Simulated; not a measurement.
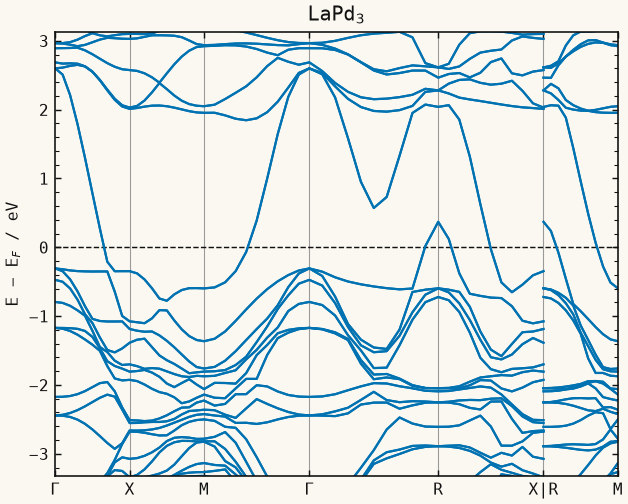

Band structure. Energies are counted from the Fermi level.

Which Bravais lattice do the labels of the path belong to?

Answer. A simple cubic lattice: the path Γ–X–M–Γ–R–X|R–M runs through the special points of its Brillouin zone.

This input was run:

```
crystal:
  lattice:
    - [4.2279988746, 0.0, 0.0]
    - [0.0, 4.2279988746, 0.0]
    - [0.0, 0.0, 4.2279988746]
  atoms:
    - { symbol: La, position: [0.0, 0.0, 0.0] }
    - { symbol: Pd, position: [0.0, 0.5, 0.5] }
    - { symbol: Pd, position: [0.5, 0.5, 0.0] }
    - { symbol: Pd, position: [0.5, 0.0, 0.5] }
basis:
  ecutwfc: 420
  ecutrho_ratio: 4
kpoints:
  mp_grid: { grid: [6, 6, 6] }
  band_path:
    path:
      - [[0.0, 0.0, 0.0], [0.0, 0.5, 0.0], [0.5, 0.5, 0.0], [0.0, 0.0, 0.0], [0.5, 0.5, 0.5], [0.0, 0.5, 0.0]]
      - [[0.5, 0.5, 0.5], [0.5, 0.5, 0.0]]
    npoints: 10
hamiltonian:
  xc: pbe
scf:
  occupations: { method: gaussian, width: 0.05 }
output:
  forces: true
  stress: true
  eigenvalues: true
  populations: true
  hubbard: { sites: [{ species: La, l: f }] }
  eigenstates:
    nscf_kmesh: { grid: [10, 10, 10] }
    de_dk: true
    e_range: [-2.5, 2.5]
  write_density: true
  write_potential: true
  elf: true
  volumetric_format: npy
magnetization:
  noncollinear: true
  spin_orbit: true
```

Launched with:
```bash
dft run input.yaml --threads 8 --pin off --max-ram 15360MiB --backend cpu --events-out ev --progress --plain --runs-dir out
```

Metal, semiconductor or insulator?

Answer. A metal: 4 spinor bands cross the Fermi level along this path (the two partners of a degenerate pair count as two).

On which lines of the path do bands cross the Fermi level?

Answer. Bands cross the Fermi level on Γ–X, M–Γ, Γ–R, R–X and R–M, and not on X–M.

Run time: the PBE single point with spin-orbit coupling behind this (4 atoms in its input) took 7.8 s of wall time on 8 threads of AMD EPYC 9R45 (Zen 5), with a peak memory of 1.3 GiB. The host was shared, so the time is rough. The program was a development build.
